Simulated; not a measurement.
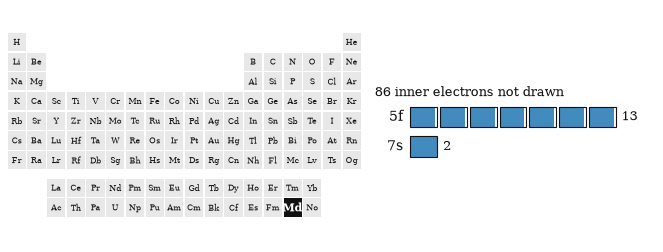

Left, the place of mendelevium in the periodic table; right, the outer shells as the input fills them: a box for each of the 2l + 1 orbitals, shaded by the share of the shell that is filled, with the electron count at the right.

Run report: Md, atomic calculation

A free Md atom in the configuration [Rn] 5f13 7s2 (high spin). Computed at this level: scalar-relativistic Kohn-Sham, r2SCAN, spin-polarised, spherical densities, finite nucleus (the in-house radial solver).

### The input
```
Z 101
configuration [Rn] 5f13 7s2
relativity scalar-relativistic
functional r2scan,r2scan
spin polarised
nucleus finite rms 5.8921 fm
c 137.035999084
mixing 2.5
max_iterations 93
```

Energies in input and log are in hartree, lengths in bohr (the nuclear radius in fm).

Hardware: 1 thread of Arm Neoverse N1, 69 GiB of memory available, shared host.

The run was one of a batch that the task file lists, launched with:
```bash
python <driver script> task.json out
```

### Log
```
1s      1   1.0000       -5378.78178196
2s      1   1.0000       -1045.10104856
2p      1   3.0000        -835.94077136
3s      1   1.0000        -272.05705569
3p      1   3.0000        -215.05093969
3d      1   5.0000        -172.46175230
4s      1   1.0000         -73.18827961
4p      1   3.0000         -54.59508793
4d      1   5.0000         -38.28191487
4f      1   7.0000         -21.91781193
5s      1   1.0000         -16.88031357
5p      1   3.0000         -10.94391809
5d      1   5.0000          -5.32490426
5f      1   7.0000          -0.21995349
6s      1   1.0000          -2.33347175
6p      1   3.0000          -0.97072269
7s      1   1.0000          -0.15395226
1s      2   1.0000       -5378.78179317
2s      2   1.0000       -1045.10102614
2p      2   3.0000        -835.94066419
3s      2   1.0000        -272.04910517
3p      2   3.0000        -215.04237572
3d      2   5.0000        -172.45516618
4s      2   1.0000         -73.18471190
4p      2   3.0000         -54.59305180
4d      2   5.0000         -38.27918088
4f      2   7.0000         -21.91141308
5s      2   1.0000         -16.85988125
5p      2   3.0000         -10.91587088
5d      2   5.0000          -5.29229227
5f      2   6.0000          -0.19098464
6s      2   1.0000          -2.30967118
6p      2   3.0000          -0.95638927
7s      2   1.0000          -0.15254503
Etot -35612.70904229969
Ekin 43759.915737067415
Encl -91897.67148180262
Eh 13086.06061342977
Exc -561.013910994254
err 4.949293512292028e-06
it 23
```

### What the run reported

| quantity | value |
| --- | --- |
| outcome | converged |
| total energy | −35612.7090 hartree |
| kinetic energy | 43759.9157 hartree |
| electron–nucleus energy | −91897.6715 hartree |
| Hartree energy | 13086.0606 hartree |
| exchange–correlation energy | −561.013911 hartree |
| radius at density 0.001 e/bohr³ | 5.03 bohr |
| SCF iterations | 23 |
| wall time | 0.78 s |

### What is odd here

A numerical setting was moved from its usual value: mixing factor beta = 2.5. The program ran to the end, and its total energy equals that of the same run with the usual input (−35612.70904 hartree) within 10⁻⁵ hartree, so the oddity leaves no trace in it.
